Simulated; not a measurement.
## Geometry relaxation, with input and output: KCaPO4 (part 1 of 3)

KCaPO4 (28 atoms in the cell), computed with DFT PBE, scalar-relativistic, plane waves, PAW, no spin polarisation.

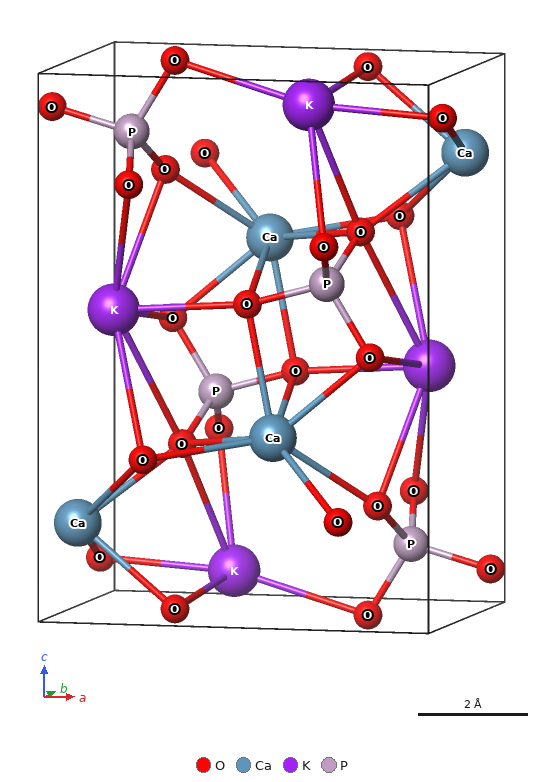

**Figure 1.** The starting structure (ball-and-stick view of the cell of the calculation, seen slightly off an axis). An atom can appear more than once, as a periodic image.

Summary:

```csv
quantity,value
outcome,converged
space group (tolerance 0.01 Å),Pnma (62)
electrons treated,192
free energy,−25554.1005 eV
Fermi energy,7.037 eV
gap on the k-point mesh,4.68 eV
pressure,−1.27 GPa
final volume,414.31 Å³
largest force (length of the vector) at the end,0.009 eV/Å
final cell,"a = 7.520 Å, b = 5.382 Å, c = 10.236 Å, α = 90.00°, β = 90.00°, γ = 90.00°"
hardware,"8 threads of Intel Xeon (Granite Rapids), 64 GiB of memory available, shared host"
wall time,99 s (CPU time 12 min)
peak memory,2.8 GiB
```

Input:
```yaml
crystal:
  lattice:
    - [7.4750979895, 0.0, 0.0]
    - [0.0, 5.4281979699, 0.0]
    - [0.0, 0.0, 10.210576681]
  atoms:
    - { symbol: O, position: [0.3014510188, 0.25, 0.015711787] }
    - { symbol: O, position: [0.6985489812, 0.75, 0.984288213] }
    - { symbol: O, position: [0.1985489812, 0.75, 0.515711787] }
    - { symbol: O, position: [0.8014510188, 0.25, 0.484288213] }
    - { symbol: O, position: [0.2300954255, 0.0093475859, 0.801697955] }
    - { symbol: O, position: [0.7699045745, 0.9906524141, 0.198302045] }
    - { symbol: O, position: [0.2699045745, 0.9906524141, 0.301697955] }
    - { symbol: O, position: [0.7300954255, 0.0093475859, 0.698302045] }
    - { symbol: O, position: [0.7300954255, 0.4906524141, 0.698302045] }
    - { symbol: O, position: [0.2699045745, 0.5093475859, 0.301697955] }
    - { symbol: O, position: [0.7699045745, 0.5093475859, 0.198302045] }
    - { symbol: O, position: [0.2300954255, 0.4906524141, 0.801697955] }
    - { symbol: O, position: [0.4871462329, 0.25, 0.5749689757] }
    - { symbol: O, position: [0.5128537671, 0.75, 0.4250310243] }
    - { symbol: O, position: [1.0128537671, 0.75, 0.0749689757] }
    - { symbol: O, position: [-0.0128537671, 0.25, 0.9250310243] }
    - { symbol: Ca, position: [1.0523711323, 0.25, 0.1674752828] }
    - { symbol: Ca, position: [-0.0523711323, 0.75, 0.8325247172] }
    - { symbol: Ca, position: [0.4476288677, 0.75, 0.6674752828] }
    - { symbol: Ca, position: [0.5523711323, 0.25, 0.3325247172] }
    - { symbol: K, position: [0.1444348886, 0.25, 0.557898506] }
    - { symbol: K, position: [0.8555651114, 0.75, 0.442101494] }
    - { symbol: K, position: [0.3555651114, 0.75, 0.057898506] }
    - { symbol: K, position: [0.6444348886, 0.25, 0.942101494] }
    - { symbol: P, position: [0.1904792509, 0.25, 0.8838182514] }
    - { symbol: P, position: [0.8095207491, 0.75, 0.1161817486] }
    - { symbol: P, position: [0.3095207491, 0.75, 0.3838182514] }
    - { symbol: P, position: [0.6904792509, 0.25, 0.6161817486] }
basis:
  ecutwfc: 420
kpoints:
  mp_grid: { grid: [4, 4, 4] }
hamiltonian:
  xc: pbe
scf:
  occupations: { method: gaussian, width: 0.02 }
output:
  forces: true
  stress: true
  eigenvalues: true
  write_density: true
  write_potential: true
  elf: true
  volumetric_format: npy
relax:
  adjacent_minimum: "off"
  f_tol: 0.01
  max_steps: 30
  cell: { stress_tol: 0.1, fix: [volume] }
```

Launch command:
```bash
dft run input.yaml --threads 8 --pin off --max-ram 22528MiB --backend cpu --events-out ev --progress --plain --runs-dir out
```

Log:
```
Engine: dft, x86_64-unknown-linux-gnu
Pseudopotentials: kind: paw
Pseudopotential: O, paw, valence charge 6, recommended cutoff 420 eV (normal), O.paw
Pseudopotential: Ca, paw, valence charge 10, recommended cutoff 420 eV (normal), Ca.paw
Pseudopotential: K, paw, valence charge 9, recommended cutoff 420 eV (normal), K.paw
Pseudopotential: P, paw, valence charge 5, recommended cutoff 420 eV (normal), P.paw
Functional definition: PBE
  parameter kappa = 0.804
  parameter beta = 0.06672455060314922
  exchange = pbe_x(kappa = kappa, mu = beta*pi^2/3)
  correlation = pbe_c(beta = beta)
Crystal: 28 atoms, lattice volume = 414.308 Å³
Basis set: ecut = 420 eV, 8081 PW (Γ), exchange–correlation on 100×80×144 points (8 copies of the dense FFT grid, shifted against one another)
Bands: 124, of which v1, the nominal top of the filled ones, is band 96 counted from 1 (95 counted from 0)
Symmetry: 8 space group operations
Space group: Pnma (ITA 62), of the structure as read, at distance tolerance 7.5e-5 Å
k-points: 27 of 64
Non-local potential: O, projectors of the file, l = 0: 2, l = 1: 2, l = 2: 1
Non-local potential: Ca, projectors of the file, l = 0: 3, l = 1: 2, l = 2: 2
Non-local potential: K, projectors of the file, l = 0: 3, l = 1: 2, l = 2: 2
Non-local potential: P, projectors of the file, l = 0: 2, l = 1: 2, l = 2: 2
PAW form: soft (Blöchl's): semilocal exchange-correlation on the pseudo side does not see the compensation charge
PAW one-centre angular grid: O, 110 points (default); XC on 64 Gauss nodes
PAW one-centre angular grid: Ca, 110 points (default); XC on 64 Gauss nodes
PAW one-centre angular grid: K, 110 points (default); XC on 64 Gauss nodes
PAW one-centre angular grid: P, 110 points (default); XC on 64 Gauss nodes
Initial density: superposition of atomic densities (neutral atoms: chi_scale 0, normalization atom), corrected by the library's trained network
Initial wavefunctions: pseudopotential atomic-orbital guess
Functional: x = pbe(κ = 0.804, μ = 0.2195149727645171), c = pbe(β = 0.06672455060314922)
SCF iter   1: F=—  HF=-25553.953279 eV  |F-HF|=—  |Δ(HF+E_count)|=         —  Δρ=1.20e-3  dr2=7.93e-3  ethr=1.77e-3  ⟨swp⟩=11.1  Hψ=20806  notcnv=0  defer=171
preconditioner: auto → Resta (q_TF=auto, 2.400 Å⁻¹)  ε∞=3.3  [insulator: Δε(μ)=4.652 eV  Ē_g=15.904 eV  σ=0.020 eV  W_gap=1.00  n_scr=98 (ndim 8)  ℏωp=24.2 eV  f_vac=0.069  D(μ)=0.00/eV (n_scr^D=0)  ε∞_Penn≈3.3]
SCF iter   2: F=—  HF=-25553.956283 eV  |F-HF|=—  |Δ(HF+E_count)|=   3.00e-3  Δρ=6.60e-4  dr2=1.66e-3  ethr=4.13e-6  ⟨swp⟩=3.0  Hψ=7077  notcnv=0  defer=600
SCF iter   3: F=—  HF=-25553.957828 eV  |F-HF|=—  |Δ(HF+E_count)|=   1.55e-3  Δρ=3.18e-4  dr2=4.91e-4  ethr=8.66e-7  ⟨swp⟩=2.0  Hψ=4534  notcnv=0  defer=600
SCF iter   4: F=—  HF=-25553.957923 eV  |F-HF|=—  |Δ(HF+E_count)|=   9.49e-5  Δρ=8.95e-5  dr2=3.46e-5  ethr=2.56e-7  ⟨swp⟩=2.0  Hψ=4501  notcnv=0  defer=600
SCF iter   5: F=—  HF=-25553.957093 eV  |F-HF|=—  |Δ(HF+E_count)|=   8.30e-4  Δρ=3.12e-5  dr2=3.14e-6  ethr=1.80e-8  ⟨swp⟩=2.6  Hψ=5301  notcnv=0  defer=600
SCF iter   6: F=—  HF=-25553.957098 eV  |F-HF|=—  |Δ(HF+E_count)|=   4.57e-6  Δρ=1.04e-5  dr2=3.59e-7  ethr=1.64e-9  ⟨swp⟩=2.0  Hψ=4421  notcnv=0  defer=600
SCF iter   7: F=-25553.957098 eV  HF=-25553.957098 eV  |F-HF|=2.77e-8  |Δ(HF+E_count)|=   1.19e-7  Δρ=5.20e-6  dr2=9.06e-8  ethr=5.21e-11  ⟨swp⟩=23.9  Hψ=30934  notcnv=0
SCF 1 converged in 7 iterations: F = -25553.957098 eV  dr2 = 9.06e-8
  greatest PAW one-centre occupation: 0.995 electrons in one spin orbital (limit 2), on the Ca atom at site 19 (counted from 0), in its partial waves of l = 0
relax step   1: F+E_penalty+E_count = -25553.95709767 eV  Δ(F+E_penalty+E_count) = +0.000e0 eV  max|allowed force component| = 7.031e-1 eV/Å  Δτ_max = 0.0000 Å  P = -3.910 GPa  Ω = 414.308 Å³  fix = [volume]  reactions: volume -3.910 GPa  (7 SCF iters, dr2 threshold 1.00e-7 eV, accepted)
Basis set: ecut = 420 eV, 8065 PW (Γ), exchange–correlation on 100×80×144 points (8 copies of the dense FFT grid, shifted against one another)
Initial density: handed on by an earlier stage of this run
Initial wavefunctions: those handed on with the density
iter 1 solved again at ethr=5.46e-5 eV; its pass at ethr=3.10e-3 eV (dr2=1.05e-1 eV) is discarded
SCF iter   1: F=—  HF=-25554.055508 eV  |F-HF|=—  |Δ(HF+E_count)|=         —  Δρ=6.31e-3  dr2=1.02e-1  ethr=5.46e-5  ⟨swp⟩=4.9  Hψ=18867  notcnv=0  defer=4
preconditioner: auto → Resta (q_TF=auto, 2.400 Å⁻¹)  ε∞=3.3  [insulator: Δε(μ)=4.711 eV  Ē_g=15.969 eV  σ=0.020 eV  W_gap=1.00  n_scr=94 (ndim 8)  ℏωp=24.2 eV  f_vac=0.076  D(μ)=0.00/eV (n_scr^D=0)  ε∞_Penn≈3.3]
SCF iter   2: F=—  HF=-25554.034748 eV  |F-HF|=—  |Δ(HF+E_count)|=   2.08e-2  Δρ=3.08e-3  dr2=2.03e-2  ethr=5.32e-5  ⟨swp⟩=4.0  Hψ=7172  notcnv=0  defer=2
SCF iter   3: F=—  HF=-25554.032984 eV  |F-HF|=—  |Δ(HF+E_count)|=   1.76e-3  Δρ=1.05e-3  dr2=3.47e-3  ethr=1.05e-5  ⟨swp⟩=3.1  Hψ=5737  notcnv=0
SCF iter   4: F=—  HF=-25554.032494 eV  |F-HF|=—  |Δ(HF+E_count)|=   4.90e-4  Δρ=3.05e-4  dr2=3.02e-4  ethr=1.80e-6  ⟨swp⟩=2.0  Hψ=5659  notcnv=0
SCF iter   5: F=—  HF=-25554.031671 eV  |F-HF|=—  |Δ(HF+E_count)|=   8.23e-4  Δρ=9.80e-5  dr2=3.54e-5  ethr=1.57e-7  ⟨swp⟩=2.4  Hψ=5976  notcnv=0
SCF iter   6: F=—  HF=-25554.031680 eV  |F-HF|=—  |Δ(HF+E_count)|=   8.90e-6  Δρ=5.16e-5  dr2=9.24e-6  ethr=1.84e-8  ⟨swp⟩=2.4  Hψ=5433  notcnv=0
SCF iter   7: F=-25554.031683 eV  HF=-25554.031683 eV  |F-HF|=5.71e-7  |Δ(HF+E_count)|=   2.81e-6  Δρ=8.83e-6  dr2=3.37e-7  ethr=1.46e-9  ⟨swp⟩=18.6  Hψ=30465  notcnv=0
SCF 2 converged in 7 iterations: F = -25554.031683 eV  dr2 = 3.37e-7
[... from here on the iterations of each SCF are left out, up to the last one ...]
  Residual-converged pass: ⟨swp⟩=1.0  Hψ=3457  notcnv=0  max |occ|·‖R‖ = 6.9e-9 eV (tolerance 1.0e-8 eV)  dr2=3.37e-7  dr2_onsite=6.30e-9  max |Δocc| = 0.0e0
relax step   2: F+E_penalty+E_count = -25554.03168320 eV  Δ(F+E_penalty+E_count) = -7.459e-2 eV  max|allowed force component| = 3.717e-1 eV/Å  Δτ_max = 0.0507 Å  P = -2.758 GPa  Ω = 414.308 Å³  energy of the carried Pulay correction = -5.922e-16 eV  fix = [volume]  reactions: volume -2.758 GPa  (7 SCF iters, dr2 threshold 2.80e-6 eV, accepted)
Basis set: ecut = 420 eV, 8069 PW (Γ), exchange–correlation on 100×80×144 points (8 copies of the dense FFT grid, shifted against one another)
preconditioner: auto → Resta (q_TF=auto, 2.400 Å⁻¹)  ε∞=3.3  [insulator: Δε(μ)=4.699 eV  Ē_g=16.001 eV  σ=0.020 eV  W_gap=1.00  n_scr=94 (ndim 8)  ℏωp=24.2 eV  f_vac=0.079  D(μ)=0.00/eV (n_scr^D=0)  ε∞_Penn≈3.3]
SCF 3 converged in 7 iterations: F = -25554.083820 eV  dr2 = 6.31e-7
relax step   3: F+E_penalty+E_count = -25554.08382001 eV  Δ(F+E_penalty+E_count) = -5.214e-2 eV  max|allowed force component| = 6.792e-2 eV/Å  Δτ_max = 0.0639 Å  P = -1.460 GPa  Ω = 414.308 Å³  energy of the carried Pulay correction = -7.896e-16 eV  fix = [volume]  reactions: volume -1.460 GPa  (7 SCF iters, dr2 threshold 2.80e-6 eV, accepted)
Basis set: ecut = 420 eV, 8073 PW (Γ), exchange–correlation on 100×80×144 points (8 copies of the dense FFT grid, shifted against one another)
preconditioner: auto → Resta (q_TF=auto, 2.400 Å⁻¹)  ε∞=3.3  [insulator: Δε(μ)=4.641 eV  Ē_g=15.977 eV  σ=0.020 eV  W_gap=1.00  n_scr=94 (ndim 8)  ℏωp=24.2 eV  f_vac=0.079  D(μ)=0.00/eV (n_scr^D=0)  ε∞_Penn≈3.3]
SCF 4 converged in 7 iterations: F = -25554.088757 eV  dr2 = 1.45e-7
relax step   4: F+E_penalty+E_count = -25554.08875657 eV  Δ(F+E_penalty+E_count) = -4.937e-3 eV  max|allowed force component| = 5.902e-2 eV/Å  Δτ_max = 0.0316 Å  P = -1.301 GPa  Ω = 414.308 Å³  fix = [volume]  reactions: volume -1.301 GPa  (7 SCF iters, dr2 threshold 2.88e-7 eV, accepted)
preconditioner: auto → Resta (q_TF=auto, 2.400 Å⁻¹)  ε∞=3.3  [insulator: Δε(μ)=4.669 eV  Ē_g=15.987 eV  σ=0.020 eV  W_gap=1.00  n_scr=94 (ndim 8)  ℏωp=24.2 eV  f_vac=0.080  D(μ)=0.00/eV (n_scr^D=0)  ε∞_Penn≈3.3]
SCF 5 converged in 7 iterations: F = -25554.093710 eV  dr2 = 8.91e-8
relax step   5: F+E_penalty+E_count = -25554.09371028 eV  Δ(F+E_penalty+E_count) = -4.954e-3 eV  max|allowed force component| = 5.223e-2 eV/Å  Δτ_max = 0.0253 Å  P = -1.256 GPa  Ω = 414.308 Å³  fix = [volume]  reactions: volume -1.256 GPa  (7 SCF iters, dr2 threshold 2.18e-7 eV, accepted)
preconditioner: auto → Resta (q_TF=auto, 2.400 Å⁻¹)  ε∞=3.3  [insulator: Δε(μ)=4.675 eV  Ē_g=15.983 eV  σ=0.020 eV  W_gap=1.00  n_scr=94 (ndim 8)  ℏωp=24.2 eV  f_vac=0.081  D(μ)=0.00/eV (n_scr^D=0)  ε∞_Penn≈3.3]
SCF 6 converged in 8 iterations: F = -25554.096391 eV  dr2 = 1.55e-8
relax step   6: F+E_penalty+E_count = -25554.09639085 eV  Δ(F+E_penalty+E_count) = -2.681e-3 eV  max|allowed force component| = 5.546e-2 eV/Å  Δτ_max = 0.0365 Å  P = -1.341 GPa  Ω = 414.308 Å³  energy of the carried Pulay correction = -5.922e-16 eV  fix = [volume]  reactions: volume -1.341 GPa  (8 SCF iters, dr2 threshold 1.71e-7 eV, accepted)
Basis set: ecut = 420 eV, 8079 PW (Γ), exchange–correlation on 100×80×144 points (8 copies of the dense FFT grid, shifted against one another)
preconditioner: auto → Resta (q_TF=auto, 2.400 Å⁻¹)  ε∞=3.3  [insulator: Δε(μ)=4.666 eV  Ē_g=15.988 eV  σ=0.020 eV  W_gap=1.00  n_scr=94 (ndim 8)  ℏωp=24.2 eV  f_vac=0.081  D(μ)=0.00/eV (n_scr^D=0)  ε∞_Penn≈3.3]
SCF 7 converged in 7 iterations: F = -25554.098480 eV  dr2 = 6.93e-8
relax step   7: F+E_penalty+E_count = -25554.09848048 eV  Δ(F+E_penalty+E_count) = -2.090e-3 eV  max|allowed force component| = 2.502e-2 eV/Å  Δτ_max = 0.0217 Å  P = -1.287 GPa  Ω = 414.308 Å³  energy of the carried Pulay correction = -9.870e-16 eV  fix = [volume]  reactions: volume -1.287 GPa  (7 SCF iters, dr2 threshold 1.92e-7 eV, accepted)
preconditioner: auto → Resta (q_TF=auto, 2.400 Å⁻¹)  ε∞=3.3  [insulator: Δε(μ)=4.674 eV  Ē_g=15.988 eV  σ=0.020 eV  W_gap=1.00  n_scr=94 (ndim 8)  ℏωp=24.2 eV  f_vac=0.081  D(μ)=0.00/eV (n_scr^D=0)  ε∞_Penn≈3.3]
SCF 8 converged in 7 iterations: F = -25554.098898 eV  dr2 = 1.18e-8
relax step   8: F+E_penalty+E_count = -25554.09889835 eV  Δ(F+E_penalty+E_count) = -4.179e-4 eV  max|allowed force component| = 2.192e-2 eV/Å  Δτ_max = 0.0101 Å  P = -1.277 GPa  Ω = 414.308 Å³  energy of the carried Pulay correction = -5.922e-16 eV  fix = [volume]  reactions: volume -1.277 GPa  (7 SCF iters, dr2 threshold 3.91e-8 eV, accepted)
preconditioner: auto → Resta (q_TF=auto, 2.400 Å⁻¹)  ε∞=3.3  [insulator: Δε(μ)=4.678 eV  Ē_g=15.988 eV  σ=0.020 eV  W_gap=1.00  n_scr=94 (ndim 8)  ℏωp=24.2 eV  f_vac=0.081  D(μ)=0.00/eV (n_scr^D=0)  ε∞_Penn≈3.3]
SCF 9 converged in 7 iterations: F = -25554.099044 eV  dr2 = 4.05e-9
relax step   9: F+E_penalty+E_count = -25554.09904385 eV  Δ(F+E_penalty+E_count) = -1.455e-4 eV  max|allowed force component| = 9.143e-3 eV/Å  Δτ_max = 0.0060 Å  P = -1.271 GPa  Ω = 414.308 Å³  energy of the carried Pulay correction = +3.948e-16 eV  fix = [volume]  reactions: volume -1.271 GPa  (7 SCF iters, dr2 threshold 3.00e-8 eV, accepted)
Basis set: ecut = 420 eV, 8079 PW (Γ), exchange–correlation on 108×72×144 points (8 copies of the dense FFT grid, shifted against one another)
Initial wavefunctions: pseudopotential atomic-orbital guess (no wavefunctions were taken with the density)
iter 1 solved again at ethr=7.09e-8 eV; its pass at ethr=3.10e-3 eV (dr2=1.36e-4 eV) is discarded
SCF iter   1: F=—  HF=-25554.100308 eV  |F-HF|=—  |Δ(HF+E_count)|=         —  Δρ=8.66e-5  dr2=2.43e-6  ethr=7.09e-8  ⟨swp⟩=7.2  Hψ=33274  notcnv=0
preconditioner: auto → Resta (q_TF=auto, 2.400 Å⁻¹)  ε∞=3.3  [insulator: Δε(μ)=4.681 eV  Ē_g=15.988 eV  σ=0.020 eV  W_gap=1.00  n_scr=94 (ndim 8)  ℏωp=24.2 eV  f_vac=0.082  D(μ)=0.00/eV (n_scr^D=0)  ε∞_Penn≈3.3]
SCF iter   2: F=—  HF=-25554.100422 eV  |F-HF|=—  |Δ(HF+E_count)|=   1.15e-4  Δρ=4.40e-5  dr2=6.28e-7  ethr=1.27e-9  ⟨swp⟩=3.0  Hψ=6759  notcnv=0
SCF iter   3: F=—  HF=-25554.100527 eV  |F-HF|=—  |Δ(HF+E_count)|=   1.05e-4  Δρ=7.77e-6  dr2=1.56e-7  ethr=3.27e-10  ⟨swp⟩=2.2  Hψ=5995  notcnv=0
SCF iter   4: F=—  HF=-25554.100527 eV  |F-HF|=—  |Δ(HF+E_count)|=   3.74e-7  Δρ=1.05e-6  dr2=1.62e-9  ethr=8.13e-11  ⟨swp⟩=2.0  Hψ=5486  notcnv=0
SCF iter   5: F=-25554.100527 eV  HF=-25554.100527 eV  |F-HF|=2.30e-9  |Δ(HF+E_count)|=   3.81e-9  Δρ=4.67e-7  dr2=4.03e-10  ethr=1.00e-12  ⟨swp⟩=12.7  Hψ=20976  notcnv=0
SCF 10 converged in 5 iterations: F = -25554.100527 eV  dr2 = 4.03e-10
relax step  10: F+E_penalty+E_count = -25554.10052750 eV  Δ(F+E_penalty+E_count) = -1.484e-3 eV  max|allowed force component| = 8.605e-3 eV/Å  Δτ_max = 0.0000 Å  P = -1.270 GPa  Ω = 414.308 Å³  fix = [volume]  reactions: volume -1.270 GPa  stress off target by 3.88e-2 GPa on what of the cell is left free  SCF on the basis re-selected at this cell (its energy is not comparable with the rows above)  (5 SCF iters)
```

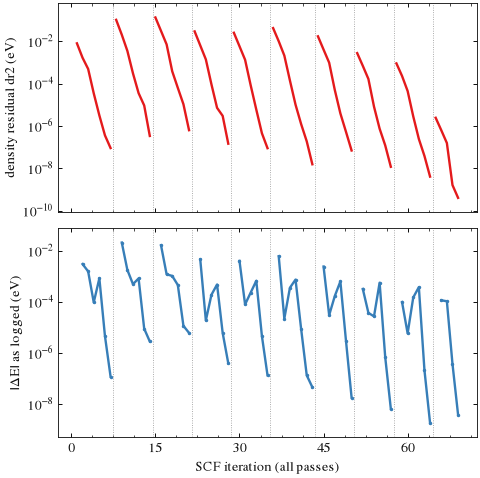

**Figure 2.** Convergence of the self-consistent field: density residual dr2 and size of the energy change against the SCF iteration. The dotted lines part the SCF passes of the relaxation: geometry steps, rejected trials and re-solves on a re-selected basis. The 10 passes take 5 to 8 iterations each, 69 in all.

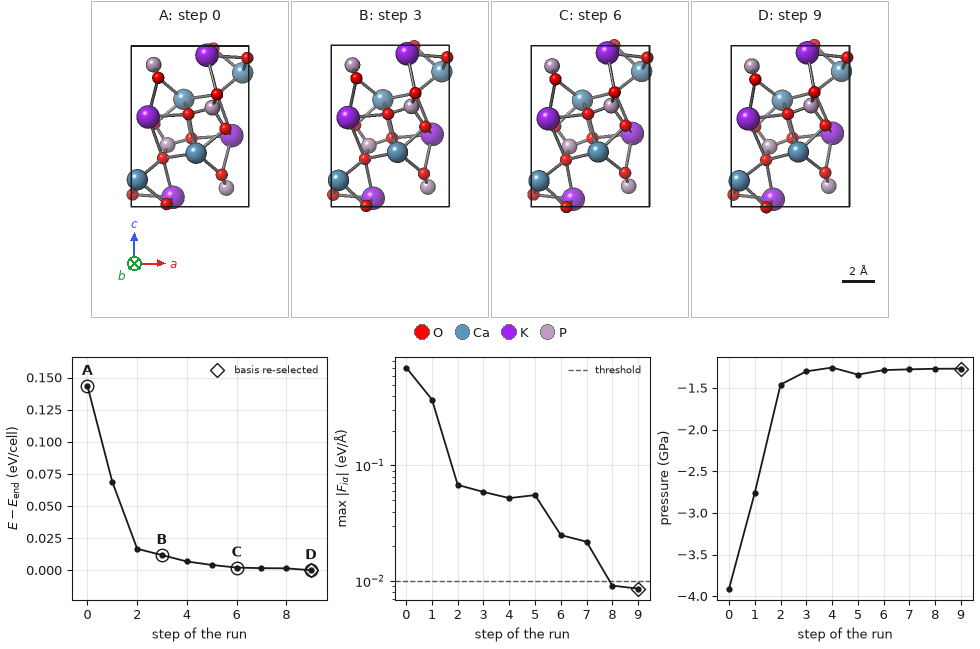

**Figure 3.** Frames of the relaxation (ball-and-stick view of the cell of the calculation, along the b axis) above the curves, on which the letters mark them (the first geometry is step 0 here and step 1 in the log).

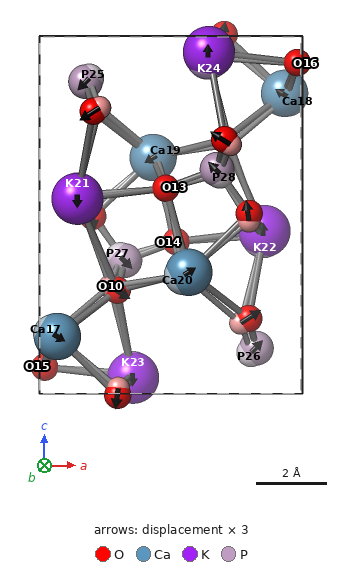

**Figure 4.** Start (faint) and end (solid) with the displacements (without the part carried along by the change of the cell) as black arrows, magnified 3 times (ball-and-stick view of the cell of the calculation, along the b axis). The energy falls by 0.142 eV per cell of the calculation in 8 geometry steps. The largest force component goes from 0.7 to 0.0086 eV/Å. The pressure goes from −3.91 to −1.27 GPa. The largest moves relative to the cell, 0.23 Å, are those of 8 atoms (O5, O6, O7, O8 and others). Largest moves by element: O 0.23 Å, P 0.16 Å, Ca 0.14 Å, K 0.13 Å. The drawn cell changes at constant volume: a 7.475 → 7.520 Å (+0.6 %), b 5.428 → 5.382 Å (−0.8 %), c 10.211 → 10.236 Å (+0.2 %). Among the contacts that change: O10–K21 3.115 → 3.177 Å, O13–Ca19 2.889 → 2.854 Å, O13–Ca20 2.523 → 2.492 Å, O10–K23 2.883 → 2.852 Å. Among the angles that change: Ca19–O3–K22 156.6° → 144.9°, K22–O3–P27 105.3° → 116.8°, Ca19–O8–K24 99.9° → 107.5°. The space group stays Pnma (No. 62). A last SCF at the same geometry on a re-selected plane-wave basis shifts the energy by −1.5 meV per cell of the calculation. (Atoms are counted from 1 in the order of the input.)
